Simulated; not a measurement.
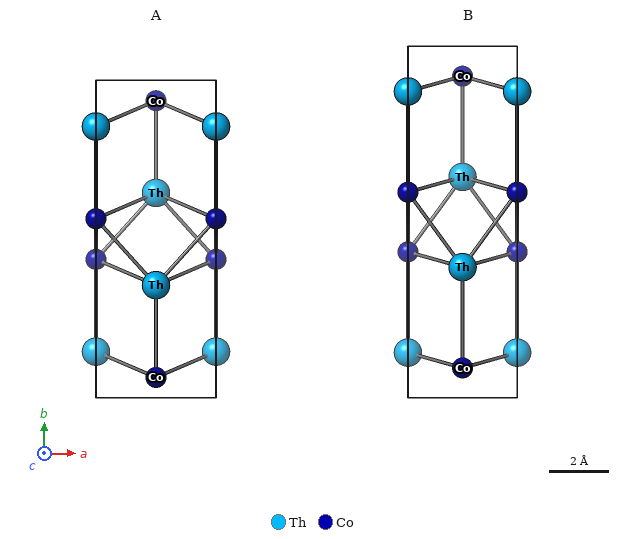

Two geometries of crystalline ThCo (built on the CrB type) (coarse preliminary run), drawn at one scale. One is the start of a relaxation, the other its converged end. A ball-and-stick model of the conventional cell (2 times the calculation's cell), seen along the c axis. Lengths and directions refer to the drawn axes.

The calculation used DFT PBEsol, scalar-relativistic, plane waves, PAW. Set-up: plane-wave cutoff 420 eV; k-point mesh 6 × 6 × 6; occupations gaussian; smearing width 0.05 eV; collinear spin; cell relaxed at fixed volume; force threshold 0.04 eV/Å; at most 40 steps.

> Which of the two is the end point?

Structure B is the relaxed one. The energy falls by 120 meV per atom in 7 accepted moves (8 points after the start). The largest force component goes from 0.6 to 0.021 eV/Å. The pressure goes from −11.81 to −11.35 GPa. The SCF was repeated once at an unchanged geometry on a basis and grid sized afresh for the cell, which shifted the energy by 3.1 meV per atom at most. The largest moves relative to the cell, 0.25 Å, are those of Co atoms. Largest moves by element: Co 0.25 Å, Th 0.20 Å. The drawn cell changes at constant volume: a 4.125 → 3.751 Å (−9.1 %), b 10.902 → 12.072 Å (+10.7 %), c 4.065 → 4.038 Å (−0.7 %). Some distances before and after: Co–Co 2.465 → 2.877 Å, Co–Th 3.170 → 3.462 Å, Co–Th 3.028 → 2.805 Å, Co–Th 3.075 → 3.185 Å. The space group stays Cmcm (No. 63). The program noted that the starting moments weren't kept. The run took of the order of 10 core-minutes on a shared host.
